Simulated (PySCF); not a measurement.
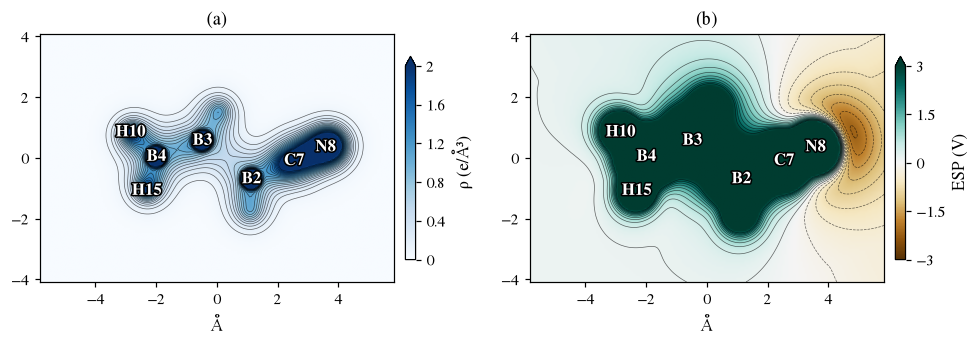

*CH8B5N (nido-B5H9 (CN for H, site a on B)). (a) total electron density; (b) molecular electrostatic potential on the plane of atoms B3, B4 and H10.*

Geometry: GFN2-xTB.

Method: PBE0/pcSseg-1, SCF density, gas phase, non-relativistic (PySCF).

Input file:

```
{"job": {"kind": "nmr", "xc": "PBE0", "basis": "pcSseg-1", "pop": false}, "charge": 0, "multiplicity": 1}
B     -1.399092     0.145469     0.630125
B      0.086272     1.106250     0.628941
B     -0.422517    -0.692736    -0.213728
B     -0.722854    -0.859761    -1.781433
B      1.272740    -0.496336    -0.558406
H     -2.407089     0.314020     1.175004
C      0.477658     1.134470     2.114808
N      0.758395     1.160672     3.228976
H     -0.654673    -1.327340     0.808989
H     -1.016668    -1.928951    -2.165832
H      1.954611    -1.198630     0.098813
H     -0.099098     2.163608     0.132228
H      1.176371     0.681069     0.068178
H      1.733517    -0.212992    -1.605740
H     -0.737574     0.011186    -2.560922
```

Command:

```sh
OMP_NUM_THREADS=1 python ens_run.py task.json out
```

> Read the bonding off the picture.

- Atoms in the plane: B, C, N and H.
- C–N (1.15 Å): ρ at the midpoint is about 3.6 e/Å³.
- C–B (1.54 Å): ρ is about 1.4 e/Å³ halfway.
- B–H (1.17 Å): the density is about 1.3 e/Å³ at the midpoint.
- B–B (1.60 Å): ρ is about 1 e/Å³ halfway.
- Outside the dense part of the molecule the potential is most negative (−2.2 V) near N8.

The PBE0/pcSseg-1 NMR shielding run behind this (15 atoms in its input) took 24 s on one thread of Arm Neoverse V1, with a peak memory of 0.74 GiB. The host was shared with other jobs.
